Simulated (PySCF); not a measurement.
**A gas-phase reaction: CH12Ge4O4 + H4Si → Ge4H12O3Si + CH4O**

Wanted: the reaction energy for `C[O][Ge]([O][GeH3])([O][GeH3])[O][GeH3]` + `[SiH4]` → `[SiH3][Ge]([O][GeH3])([O][GeH3])[O][GeH3]` + `CO`.

Computed with PySCF 2.14.0; each step states its level. No surroundings beyond the atoms listed, unless a continuum is named. Atoms count from 0, parts from 1.

## (1) The system as given

Each species was relaxed by itself at GFN2-xTB.

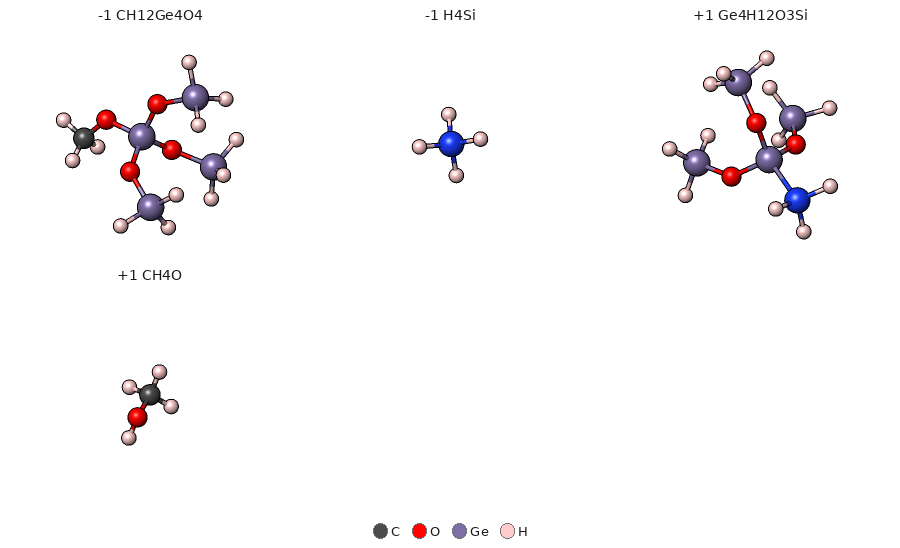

The species at one scale (carbon dark grey, oxygen red, germanium purple, hydrogen pink).

## (2) Reaction energy: PBE0-D3(BJ)/def2-SVP

The job: settings as JSON, then the geometry in Å.

```
{"job": {"kind": "react", "xc": "PBE0", "basis": "def2-SVP", "disp": "d3bj"}, "charge": 0, "multiplicity": 1}
-1 CH12Ge4O4 charge 0 multiplicity 1
C      0.044650     2.648950     2.234590
O      0.837500     2.098560     1.188990
Ge     0.468830     0.670750     0.317200
O      0.300660    -0.658850     1.403630
Ge    -0.430590    -2.241790     1.374730
O      1.785170     0.431020    -0.737190
Ge     2.094550    -0.615010    -2.102190
O     -1.010730     0.860140    -0.550670
Ge    -1.925020    -0.113780    -1.669960
H     -0.936910     2.949920     1.865110
H     -0.081060     1.935840     3.050980
H      0.586790     3.524770     2.592360
H     -1.897280    -2.095480     1.060470
H     -0.169300    -2.704820     2.773160
H      0.260610    -3.086540     0.334410
H      2.022020    -2.052520    -1.650700
H      1.068140    -0.342450    -3.173270
H      3.476830    -0.188840    -2.478270
H     -1.329460    -1.499620    -1.779300
H     -3.304240    -0.141970    -1.076490
H     -1.861170     0.621700    -2.977600

-1 H4Si charge 0 multiplicity 1
Si     0.000140    -0.000030     0.000090
H     -1.253860     0.455390     0.594790
H      1.111780     0.759630     0.566450
H     -0.043990     0.205660    -1.445620
H      0.185920    -1.420660     0.284290

+1 Ge4H12O3Si charge 0 multiplicity 1
Si    -1.000750     2.293150     2.276190
Ge    -0.309190     0.707310     0.704000
O     -1.665920     0.067340    -0.231010
Ge    -1.948530    -0.968760    -1.592830
O      0.484980    -0.675020     1.468260
Ge     1.118860    -2.230000     1.033890
O      0.840090     1.384980    -0.455470
Ge     1.850720     0.859310    -1.763630
H     -2.063270     1.729570     3.114060
H      0.131400     2.674590     3.125140
H     -1.509390     3.483600     1.588440
H     -0.987630    -2.132840    -1.588440
H     -3.365780    -1.411800    -1.378840
H     -1.792600    -0.145640    -2.842740
H      2.072280    -2.519850     2.155740
H     -0.025820    -3.206160     0.994020
H      1.820600    -2.165710    -0.300410
H      2.028970     2.114180    -2.566600
H      3.147750     0.369360    -1.178500
H      1.173230    -0.227600    -2.561300

+1 CH4O charge 0 multiplicity 1
C     -0.359320    -0.006750    -0.051430
O      0.959340    -0.495450    -0.055880
H     -0.467760     0.872420    -0.695780
H     -0.693260     0.249350     0.959900
H     -0.987390    -0.807140    -0.437970
H      1.548380     0.187580     0.281170
```

Level: PBE0-D3(BJ)/def2-SVP reaction energy of separated species, gas phase.

On the command line:

```console
$ OMP_NUM_THREADS=1 python cluster_run.py task.json out
```

One launch serves the whole session: the jobs run in the order shown.

What it wrote:

```text
species 1 (CH12Ge4O4)
coarse grid: 85232 points
cycle   1  E = -8651.2167126480  dE = -1.179e+00  |g| = 1.529e+00  |ddm| = 4.859e+00
cycle   2  E = -8650.4564270350  dE =  7.603e-01  |g| = 2.498e+00  |ddm| = 3.194e+00
cycle   3  E = -8651.6010398245  dE = -1.145e+00  |g| = 2.002e-01  |ddm| = 2.271e+00
cycle   4  E = -8651.6078482229  dE = -6.808e-03  |g| = 8.607e-02  |ddm| = 2.546e-01
cycle   5  E = -8651.6087988013  dE = -9.506e-04  |g| = 3.028e-02  |ddm| = 7.642e-02
cycle   6  E = -8651.6089696840  dE = -1.709e-04  |g| = 5.762e-03  |ddm| = 2.764e-02
cycle   7  E = -8651.6089757027  dE = -6.019e-06  |g| = 1.120e-03  |ddm| = 5.310e-03
final grid: 172656 points
cycle   8  E = -8651.6090000123  dE =  2.357e-07  |g| = 1.709e-03  |ddm| = 2.891e-03
cycle   9  E = -8651.6089987653  dE =  1.247e-06  |g| = 3.071e-03  |ddm| = 3.601e-03
cycle  10  E = -8651.6090005755  dE = -1.810e-06  |g| = 1.775e-04  |ddm| = 2.340e-03
cycle  11  E = -8651.6090005823  dE = -6.770e-09  |g| = 2.973e-05  |ddm| = 1.709e-04
cycle  12  E = -8651.6090005824  dE = -1.528e-10  |g| = 6.128e-06  |ddm| = 2.537e-05
converged SCF energy = -8651.6090005824

species 2 (H4Si)
coarse grid: 4104 points
cycle   1  E = -291.6147571882  dE = -2.551e-01  |g| = 6.584e-02  |ddm| = 1.714e+00
cycle   2  E = -291.6160672401  dE = -1.310e-03  |g| = 9.962e-03  |ddm| = 1.248e-01
cycle   3  E = -291.6160984790  dE = -3.124e-05  |g| = 3.449e-03  |ddm| = 2.051e-02
cycle   4  E = -291.6161020867  dE = -3.608e-06  |g| = 5.538e-04  |ddm| = 6.085e-03
final grid: 33416 points
cycle   5  E = -291.6513371575  dE = -1.633e-06  |g| = 5.294e-04  |ddm| = 5.977e-03
cycle   6  E = -291.6513372264  dE = -6.899e-08  |g| = 2.951e-04  |ddm| = 1.536e-03
cycle   7  E = -291.6513372576  dE = -3.113e-08  |g| = 1.368e-05  |ddm| = 4.568e-04
cycle   8  E = -291.6513372577  dE = -8.777e-11  |g| = 1.151e-06  |ddm| = 5.019e-05
converged SCF energy = -291.6513372577

species 3 (Ge4H12O3Si)
coarse grid: 81280 points
cycle   1  E = -8827.4011271032  dE = -1.613e+00  |g| = 1.454e+00  |ddm| = 4.544e+00
cycle   2  E = -8826.5577771785  dE =  8.433e-01  |g| = 2.511e+00  |ddm| = 3.276e+00
cycle   3  E = -8827.7490451974  dE = -1.191e+00  |g| = 2.244e-01  |ddm| = 2.445e+00
cycle   4  E = -8827.7577347110  dE = -8.690e-03  |g| = 7.692e-02  |ddm| = 2.794e-01
cycle   5  E = -8827.7584518652  dE = -7.172e-04  |g| = 7.900e-03  |ddm| = 5.481e-02
cycle   6  E = -8827.7584674940  dE = -1.563e-05  |g| = 1.463e-03  |ddm| = 1.126e-02
cycle   7  E = -8827.7584678444  dE = -3.505e-07  |g| = 6.641e-04  |ddm| = 1.886e-03
final grid: 162168 points
cycle   8  E = -8827.7584980932  dE =  9.954e-08  |g| = 1.205e-03  |ddm| = 2.557e-03
cycle   9  E = -8827.7584973283  dE =  7.649e-07  |g| = 2.321e-03  |ddm| = 2.771e-03
cycle  10  E = -8827.7584983773  dE = -1.049e-06  |g| = 5.363e-05  |ddm| = 1.820e-03
cycle  11  E = -8827.7584983778  dE = -4.766e-10  |g| = 1.396e-05  |ddm| = 5.382e-05
converged SCF energy = -8827.7584983778

species 4 (CH4O)
coarse grid: 4656 points
cycle   1  E = -115.4147781915  dE =  6.794e-02  |g| = 5.716e-01  |ddm| = 2.151e+00
cycle   2  E = -115.3671432100  dE =  4.763e-02  |g| = 7.684e-01  |ddm| = 1.016e+00
cycle   3  E = -115.4765392166  dE = -1.094e-01  |g| = 4.011e-02  |ddm| = 6.061e-01
cycle   4  E = -115.4768193286  dE = -2.801e-04  |g| = 1.596e-02  |ddm| = 3.706e-02
cycle   5  E = -115.4768794708  dE = -6.014e-05  |g| = 3.533e-03  |ddm| = 1.534e-02
cycle   6  E = -115.4768822508  dE = -2.780e-06  |g| = 1.854e-04  |ddm| = 2.733e-03
final grid: 43904 points
cycle   7  E = -115.4981232975  dE = -9.911e-06  |g| = 6.475e-03  |ddm| = 1.343e-02
cycle   8  E = -115.4981182452  dE =  5.052e-06  |g| = 8.300e-03  |ddm| = 9.863e-03
cycle   9  E = -115.4981321601  dE = -1.391e-05  |g| = 5.791e-04  |ddm| = 5.539e-03
cycle  10  E = -115.4981322316  dE = -7.145e-08  |g| = 6.230e-05  |ddm| = 5.201e-04
cycle  11  E = -115.4981322323  dE = -7.653e-10  |g| = 8.075e-06  |ddm| = 4.625e-05
converged SCF energy = -115.4981322323

Reaction energy = 2.234 kcal/mol
```

It took 87 s on 1 thread of Arm Neoverse V1, shared host; peak memory 1.3 GiB.

Species by species (with the dispersion term, which the log's SCF energies lack):

```csv
ν,species,energy (Eh),HOMO (eV)
-1,C[O][Ge]([O][GeH3])([O][GeH3])[O][GeH3],-8651.62981,-7.96
-1,[SiH4],-291.65283,-9.91
+1,[SiH3][Ge]([O][GeH3])([O][GeH3])[O][GeH3],-8827.77944,-8.02
+1,CO,-115.49964,-7.54
```

## (3) Energies of the species: B97-D3(BJ)/def2-SVP

Settings changed since step 2:

```diff
@@ -1,2 +1,2 @@
-{"job": {"kind": "react", "xc": "PBE0", "basis": "def2-SVP", "disp": "d3bj"}, "charge": 0, "multiplicity": 1}
+{"job": {"kind": "react", "xc": "B97-D3(BJ)", "basis": "def2-SVP"}, "charge": 0, "multiplicity": 1}
 -1 CH12Ge4O4 charge 0 multiplicity 1
```

Method: B97-D3(BJ)/def2-SVP reaction energy of separated species, gas phase.

What it wrote:

```text
species 1 (CH12Ge4O4)
coarse grid: 85232 points
cycle   1  E = -8656.4067845454  dE = -1.015e+00  |g| = 1.704e+00  |ddm| = 4.947e+00
cycle   2  E = -8653.0049154470  dE =  3.402e+00  |g| = 4.297e+00  |ddm| = 6.374e+00
cycle   3  E = -8656.9026792367  dE = -3.898e+00  |g| = 3.843e-01  |ddm| = 5.606e+00
cycle   4  E = -8656.9290664659  dE = -2.639e-02  |g| = 2.902e-01  |ddm| = 8.968e-01
cycle   5  E = -8656.9434722135  dE = -1.441e-02  |g| = 9.797e-02  |ddm| = 3.097e-01
cycle   6  E = -8656.9454411779  dE = -1.969e-03  |g| = 3.020e-02  |ddm| = 1.100e-01
cycle   7  E = -8656.9456081737  dE = -1.670e-04  |g| = 5.629e-03  |ddm| = 2.536e-02
cycle   8  E = -8656.9456122123  dE = -4.039e-06  |g| = 3.110e-03  |ddm| = 5.852e-03
final grid: 172656 points
cycle   9  E = -8656.9456038774  dE =  9.248e-06  |g| = 7.600e-03  |ddm| = 9.627e-03
cycle  10  E = -8656.9455417993  dE =  6.208e-05  |g| = 1.929e-02  |ddm| = 2.184e-02
cycle  11  E = -8656.9456152452  dE = -7.345e-05  |g| = 7.085e-04  |ddm| = 1.565e-02
cycle  12  E = -8656.9456153573  dE = -1.122e-07  |g| = 1.183e-04  |ddm| = 7.038e-04
cycle  13  E = -8656.9456153598  dE = -2.521e-09  |g| = 1.670e-05  |ddm| = 9.720e-05
cycle  14  E = -8656.9456153599  dE = -5.457e-11  |g| = 7.009e-06  |ddm| = 1.794e-05
converged SCF energy = -8656.9456153599

species 2 (H4Si)
coarse grid: 4104 points
cycle   1  E = -291.7354331146  dE = -2.232e-01  |g| = 1.086e-01  |ddm| = 1.770e+00
cycle   2  E = -291.7399153429  dE = -4.482e-03  |g| = 3.158e-02  |ddm| = 2.175e-01
cycle   3  E = -291.7403604691  dE = -4.451e-04  |g| = 2.401e-03  |ddm| = 4.849e-02
cycle   4  E = -291.7403619833  dE = -1.514e-06  |g| = 1.299e-03  |ddm| = 5.507e-03
final grid: 33416 points
cycle   5  E = -291.7795622089  dE = -3.601e-06  |g| = 3.959e-04  |ddm| = 9.023e-03
cycle   6  E = -291.7795622490  dE = -4.012e-08  |g| = 1.626e-04  |ddm| = 7.460e-04
cycle   7  E = -291.7795622574  dE = -8.443e-09  |g| = 3.916e-05  |ddm| = 2.704e-04
cycle   8  E = -291.7795622581  dE = -6.370e-10  |g| = 2.771e-06  |ddm| = 6.891e-05
converged SCF energy = -291.7795622581

species 3 (Ge4H12O3Si)
coarse grid: 81280 points
cycle   1  E = -8832.6866907847  dE = -1.417e+00  |g| = 1.594e+00  |ddm| = 4.616e+00
cycle   2  E = -8828.9570261372  dE =  3.730e+00  |g| = 4.320e+00  |ddm| = 6.780e+00
cycle   3  E = -8833.1224081988  dE = -4.165e+00  |g| = 3.676e-01  |ddm| = 6.183e+00
cycle   4  E = -8833.1457919699  dE = -2.338e-02  |g| = 2.800e-01  |ddm| = 9.399e-01
cycle   5  E = -8833.1617793667  dE = -1.599e-02  |g| = 4.225e-02  |ddm| = 3.197e-01
cycle   6  E = -8833.1621861443  dE = -4.068e-04  |g| = 1.102e-02  |ddm| = 4.974e-02
cycle   7  E = -8833.1622023898  dE = -1.625e-05  |g| = 3.956e-03  |ddm| = 1.017e-02
cycle   8  E = -8833.1622043894  dE = -2.000e-06  |g| = 2.099e-03  |ddm| = 4.512e-03
final grid: 162168 points
cycle   9  E = -8833.1623784631  dE =  4.809e-06  |g| = 5.453e-03  |ddm| = 7.158e-03
cycle  10  E = -8833.1623419300  dE =  3.653e-05  |g| = 1.456e-02  |ddm| = 1.676e-02
cycle  11  E = -8833.1623844135  dE = -4.248e-05  |g| = 3.268e-04  |ddm| = 1.219e-02
cycle  12  E = -8833.1623844355  dE = -2.201e-08  |g| = 1.066e-04  |ddm| = 4.155e-04
cycle  13  E = -8833.1623844378  dE = -2.226e-09  |g| = 9.559e-06  |ddm| = 9.026e-05
cycle  14  E = -8833.1623844378  dE = -3.638e-11  |g| = 4.828e-06  |ddm| = 1.736e-05
converged SCF energy = -8833.1623844378

species 4 (CH4O)
coarse grid: 4656 points
cycle   1  E = -115.4393998665  dE =  8.633e-02  |g| = 6.880e-01  |ddm| = 2.209e+00
cycle   2  E = -115.2360599802  dE =  2.033e-01  |g| = 1.218e+00  |ddm| = 1.760e+00
cycle   3  E = -115.5312440061  dE = -2.952e-01  |g| = 7.501e-02  |ddm| = 1.277e+00
cycle   4  E = -115.5321657970  dE = -9.218e-04  |g| = 4.335e-02  |ddm| = 9.130e-02
cycle   5  E = -115.5326245590  dE = -4.588e-04  |g| = 7.032e-03  |ddm| = 4.046e-02
cycle   6  E = -115.5326359108  dE = -1.135e-05  |g| = 5.148e-04  |ddm| = 5.794e-03
cycle   7  E = -115.5326359686  dE = -5.778e-08  |g| = 1.021e-04  |ddm| = 6.383e-04
final grid: 43904 points
cycle   8  E = -115.5594183239  dE = -2.239e-05  |g| = 2.834e-03  |ddm| = 1.705e-02
cycle   9  E = -115.5594167350  dE =  1.589e-06  |g| = 3.921e-03  |ddm| = 6.118e-03
cycle  10  E = -115.5594200603  dE = -3.325e-06  |g| = 4.596e-04  |ddm| = 3.620e-03
cycle  11  E = -115.5594200977  dE = -3.743e-08  |g| = 1.601e-04  |ddm| = 4.140e-04
cycle  12  E = -115.5594201034  dE = -5.732e-09  |g| = 2.741e-05  |ddm| = 1.370e-04
cycle  13  E = -115.5594201036  dE = -1.637e-10  |g| = 2.151e-06  |ddm| = 2.465e-05
converged SCF energy = -115.5594201036

Reaction energy = 2.550 kcal/mol
```

Wall time 2.5 min (1 thread of Arm Neoverse V1, shared host); peak memory 0.64 GiB.

Reaction energy at this level: 2.55 kcal/mol.

## (4) Reaction energy: TPSS-D3(BJ)/cc-pVDZ

Settings changed since step 3:

```diff
@@ -1,2 +1,2 @@
-{"job": {"kind": "react", "xc": "B97-D3(BJ)", "basis": "def2-SVP"}, "charge": 0, "multiplicity": 1}
+{"job": {"kind": "react", "xc": "TPSS", "basis": "cc-pVDZ", "disp": "d3bj", "grid": 0, "scf": {"guess": "random", "max_cycle": 97}}, "charge": 0, "multiplicity": 1}
 -1 CH12Ge4O4 charge 0 multiplicity 1
```

Level: TPSS-D3(BJ)/cc-pVDZ reaction energy of separated species, gas phase.

What it wrote:

```text
species 1 (CH12Ge4O4)
start from random orthonormal orbitals
final grid: 22664 points
cycle   1  E = -8569.9851651989  dE = -4.423e+03  |g| = 9.625e+00  |ddm| = 2.587e+02
cycle   2  E = -7530.2249864030  dE =  1.040e+03  |g| = 3.080e+01  |ddm| = 3.098e+02
cycle   3  E = -8397.4234483139  dE = -8.672e+02  |g| = 2.112e+01  |ddm| = 2.549e+02
cycle   4  E = -8595.1843591813  dE = -1.978e+02  |g| = 1.439e+01  |ddm| = 6.051e+01
cycle   5  E = -8638.6583983876  dE = -4.347e+01  |g| = 4.939e+00  |ddm| = 2.757e+01
cycle   6  E = -8614.5008013163  dE =  2.416e+01  |g| = 1.032e+01  |ddm| = 4.293e+01
cycle   7  E = -8649.4791950136  dE = -3.498e+01  |g| = 3.727e+00  |ddm| = 3.508e+01
cycle   8  E = -8653.5969553863  dE = -4.118e+00  |g| = 1.552e+00  |ddm| = 7.959e+00
cycle   9  E = -8653.7171099261  dE = -1.202e-01  |g| = 1.414e+00  |ddm| = 4.058e+00
cycle  10  E = -8654.1299631370  dE = -4.129e-01  |g| = 2.183e-01  |ddm| = 2.045e+00
cycle  11  E = -8654.1389633287  dE = -9.000e-03  |g| = 1.691e-01  |ddm| = 9.813e-01
cycle  12  E = -8654.1439563591  dE = -4.993e-03  |g| = 7.778e-02  |ddm| = 3.071e-01
cycle  13  E = -8654.1451731369  dE = -1.217e-03  |g| = 1.708e-02  |ddm| = 1.241e-01
cycle  14  E = -8654.1452272465  dE = -5.411e-05  |g| = 3.895e-03  |ddm| = 3.189e-02
cycle  15  E = -8654.1452306326  dE = -3.386e-06  |g| = 1.877e-03  |ddm| = 1.049e-02
cycle  16  E = -8654.1452312762  dE = -6.436e-07  |g| = 6.421e-04  |ddm| = 3.241e-03
cycle  17  E = -8654.1452313607  dE = -8.452e-08  |g| = 8.214e-05  |ddm| = 1.120e-03
cycle  18  E = -8654.1452313608  dE = -8.367e-11  |g| = 9.481e-05  |ddm| = 3.226e-04
cycle  19  E = -8654.1452313625  dE = -1.704e-09  |g| = 1.990e-05  |ddm| = 1.384e-04
cycle  20  E = -8654.1452313626  dE = -1.055e-10  |g| = 4.473e-06  |ddm| = 4.823e-05
converged SCF energy = -8654.1452313626

species 2 (H4Si)
start from random orthonormal orbitals
final grid: 4104 points
cycle   1  E = -286.5580861270  dE = -2.132e+02  |g| = 2.459e+00  |ddm| = 9.506e+01
cycle   2  E = -290.3642646898  dE = -3.806e+00  |g| = 2.190e+00  |ddm| = 5.138e+01
cycle   3  E = -291.8612101550  dE = -1.497e+00  |g| = 3.275e-01  |ddm| = 4.490e+00
cycle   4  E = -291.8970917638  dE = -3.588e-02  |g| = 7.015e-02  |ddm| = 9.417e-01
cycle   5  E = -291.8989078129  dE = -1.816e-03  |g| = 7.691e-03  |ddm| = 3.319e-01
cycle   6  E = -291.8989305156  dE = -2.270e-05  |g| = 2.575e-03  |ddm| = 2.386e-02
cycle   7  E = -291.8989339405  dE = -3.425e-06  |g| = 1.435e-04  |ddm| = 6.253e-03
cycle   8  E = -291.8989339494  dE = -8.827e-09  |g| = 3.855e-05  |ddm| = 6.684e-04
cycle   9  E = -291.8989339500  dE = -6.194e-10  |g| = 3.384e-06  |ddm| = 1.557e-04
converged SCF energy = -291.8989339500

species 3 (Ge4H12O3Si)
start from random orthonormal orbitals
final grid: 22120 points
cycle   1  E = -8778.7562061713  dE = -4.070e+03  |g| = 8.378e+00  |ddm| = 3.187e+02
cycle   2  E = -8338.5300160338  dE =  4.402e+02  |g| = 2.744e+01  |ddm| = 4.241e+02
cycle   3  E = -8725.2862232370  dE = -3.868e+02  |g| = 1.069e+01  |ddm| = 3.982e+02
cycle   4  E = -8578.5526443137  dE =  1.467e+02  |g| = 1.948e+01  |ddm| = 1.021e+02
cycle   5  E = -8805.7293887419  dE = -2.272e+02  |g| = 1.094e+01  |ddm| = 8.052e+01
cycle   6  E = -8828.7575813082  dE = -2.303e+01  |g| = 2.630e+00  |ddm| = 1.866e+01
cycle   7  E = -8829.0119386867  dE = -2.544e-01  |g| = 2.405e+00  |ddm| = 6.792e+00
cycle   8  E = -8829.9366210083  dE = -9.247e-01  |g| = 1.327e+00  |ddm| = 5.456e+00
cycle   9  E = -8830.2826713085  dE = -3.461e-01  |g| = 2.949e-01  |ddm| = 1.956e+00
cycle  10  E = -8830.3001492823  dE = -1.748e-02  |g| = 9.394e-02  |ddm| = 9.013e-01
cycle  11  E = -8830.3018095364  dE = -1.660e-03  |g| = 5.367e-02  |ddm| = 2.279e-01
cycle  12  E = -8830.3023782916  dE = -5.688e-04  |g| = 1.350e-02  |ddm| = 1.224e-01
cycle  13  E = -8830.3024340913  dE = -5.580e-05  |g| = 2.971e-03  |ddm| = 4.394e-02
cycle  14  E = -8830.3024357149  dE = -1.624e-06  |g| = 1.942e-03  |ddm| = 7.891e-03
cycle  15  E = -8830.3024364493  dE = -7.344e-07  |g| = 3.429e-04  |ddm| = 2.651e-03
cycle  16  E = -8830.3024364786  dE = -2.928e-08  |g| = 5.956e-05  |ddm| = 8.495e-04
cycle  17  E = -8830.3024364795  dE = -9.331e-10  |g| = 1.018e-05  |ddm| = 1.473e-04
converged SCF energy = -8830.3024364795

species 4 (CH4O)
start from random orthonormal orbitals
final grid: 4656 points
cycle   1  E = -104.0098828707  dE = -7.771e+01  |g| = 5.429e+00  |ddm| = 5.218e+01
cycle   2  E = -97.1561243815  dE =  6.854e+00  |g| = 4.380e+00  |ddm| = 4.629e+01
cycle   3  E = -110.4055244049  dE = -1.325e+01  |g| = 3.950e+00  |ddm| = 4.383e+01
cycle   4  E = -114.7225575437  dE = -4.317e+00  |g| = 2.027e+00  |ddm| = 7.577e+00
cycle   5  E = -114.9922844911  dE = -2.697e-01  |g| = 1.909e+00  |ddm| = 2.568e+00
cycle   6  E = -115.1688292356  dE = -1.765e-01  |g| = 1.648e+00  |ddm| = 5.208e-01
cycle   7  E = -115.5469740933  dE = -3.781e-01  |g| = 1.010e+00  |ddm| = 1.272e+00
cycle   8  E = -115.7356656401  dE = -1.887e-01  |g| = 8.006e-02  |ddm| = 1.201e+00
cycle   9  E = -115.7371203751  dE = -1.455e-03  |g| = 2.187e-02  |ddm| = 1.493e-01
cycle  10  E = -115.7372253590  dE = -1.050e-04  |g| = 2.335e-03  |ddm| = 3.081e-02
cycle  11  E = -115.7372265409  dE = -1.182e-06  |g| = 3.994e-04  |ddm| = 3.645e-03
cycle  12  E = -115.7372265759  dE = -3.503e-08  |g| = 7.988e-05  |ddm| = 6.624e-04
cycle  13  E = -115.7372265774  dE = -1.553e-09  |g| = 9.741e-06  |ddm| = 1.428e-04
cycle  14  E = -115.7372265775  dE = -1.947e-11  |g| = 1.316e-06  |ddm| = 1.492e-05
converged SCF energy = -115.7372265775

Reaction energy = 2.737 kcal/mol
```

Run time: 3.1 min. Hardware: 1 thread of Arm Neoverse V1, shared host; peak memory 0.42 GiB.

It converged, yet the result is unsound: grid level 0 is too coarse.

[end of part 1 of 2]
